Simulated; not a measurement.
```xyz
14

Al   -0.0255   -1.5845    0.3141
H    -2.8345   -1.4206    0.1149
H    -0.0983   -2.5612   -0.9309
H    -0.2686   -2.0128    1.8196
H    -2.5550   -0.7372   -0.0128
N     0.4341    0.1012    0.0062
C     0.5548    1.1011    1.0385
C     0.7009    0.6330   -1.3076
H     1.5647    1.5355    1.0650
H    -0.1497    1.9318    0.8839
H     0.3514    0.6695    2.0214
H     0.6058   -0.1464   -2.0674
H     1.7168    1.0480   -1.3774
H     0.0031    1.4427   -1.5675
```

The product side of a reaction path; geometry: PBE0-D4/def2-TZVP.

The calculation used RKS PBE0-D4/def2-TZVPP.

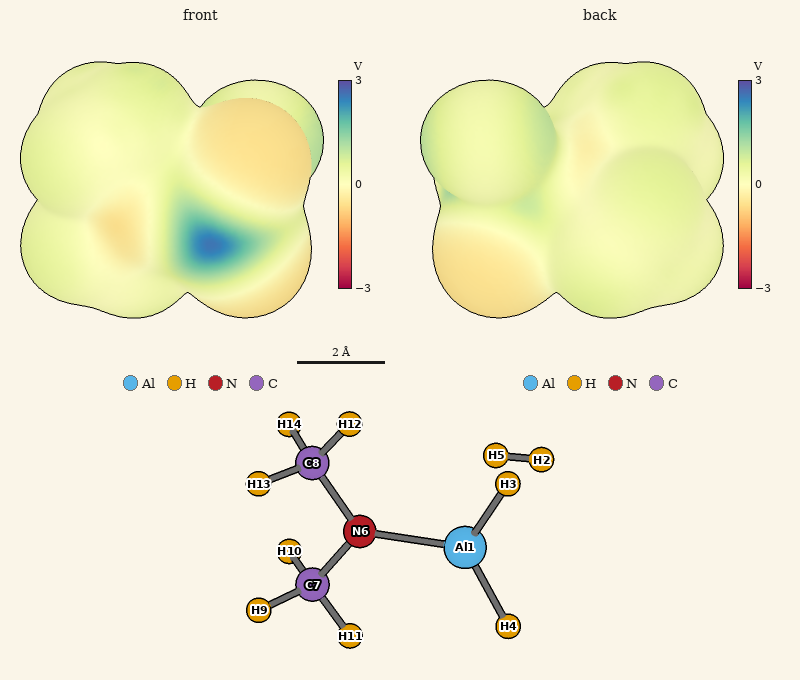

C2H8AlN···H2. The electrostatic potential painted on the density surface at 0.002 e/bohr³, seen from the front and from behind; red is negative and blue positive. The bare structure is drawn below in the same view.

Question: Describe the electrostatic potential map.

Answer: The most negative region (about −0.6 V, or −14 kcal/mol for a unit charge) lies over H3, H4 and N6, the most positive (about +2.3 V, or +53 kcal/mol for a unit charge) over Al1.

The PBE0-D4/def2-TZVPP run behind this (14 atoms in its input) took 2.3 s of wall time on 4 threads of Intel Xeon Platinum 8488C. The command was `dft run in.yaml --threads 4 --pin off --events-out ev --progress --plain --max-ram 9574MiB`. The host was shared with other jobs. The program was a development build.
